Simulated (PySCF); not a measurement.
```xyz
15

F    -3.4205    0.5361    1.0260
C    -2.1882    0.3560    0.5386
C    -1.1359    1.1577    0.7199
C     0.0159    0.5843   -0.0628
O     1.1897    0.4890    0.6694
Si    2.5528   -0.3455    0.3964
C    -0.5573   -0.6976   -0.6119
C    -1.8490   -0.7910   -0.2867
H    -1.0710    2.0604    1.2929
H     0.1968    1.2494   -0.9290
H     2.3253   -1.7907    0.4728
H     3.1027   -0.0435   -0.9302
H     3.3515    0.1815    1.4888
H     0.0327   -1.3776   -1.1958
H    -2.5498   -1.5605   -0.5527
```

Geometry: GFN2-xTB.

These are results of PBE0/def2-SVPD, SCF density, gas phase (PySCF), not measurements.

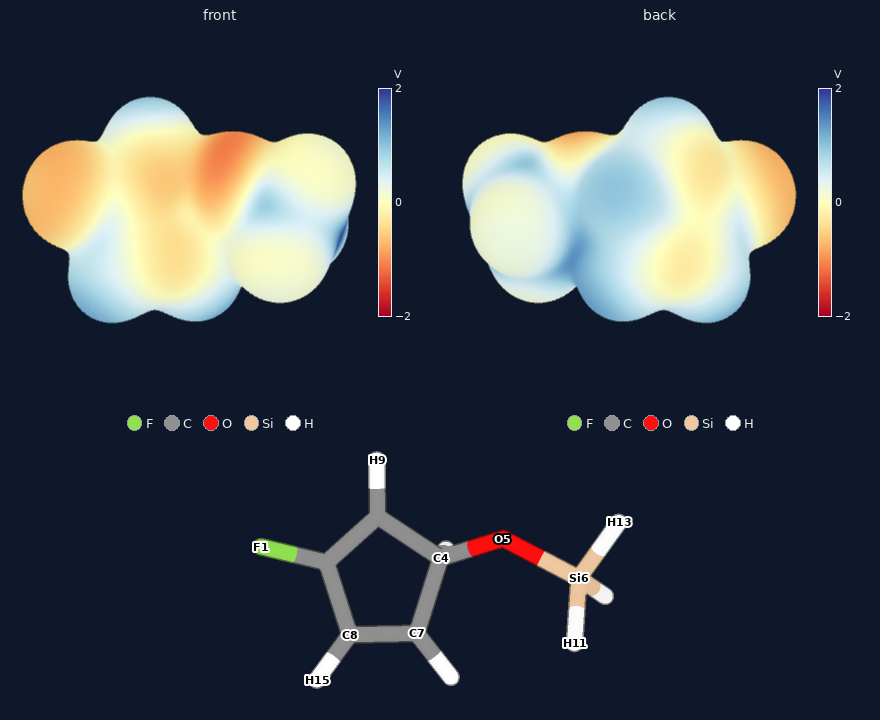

C5H7FOSi. The electrostatic potential painted on the density surface at 0.002 e/bohr³, seen from the front and from behind; red is negative and blue positive. The bare structure is drawn below in the same view.

Q: Where is the surface potential most negative and most positive?

A: The most negative region (about −1.1 V) lies over O5, the most positive (about +1.5 V) over Si6. O5 is a likely acceptor of a hydrogen bond.

Q: How polar is the molecule by this calculation?

A: Its dipole moment is 1.88 D.

The TDDFT PBE0/def2-SVPD run behind this (15 atoms in its input) took 2.2 min of wall time on one thread of Intel Xeon at 2.5 GHz, with a peak memory of 0.9 GiB. The host was shared with other jobs, which can slow a run.
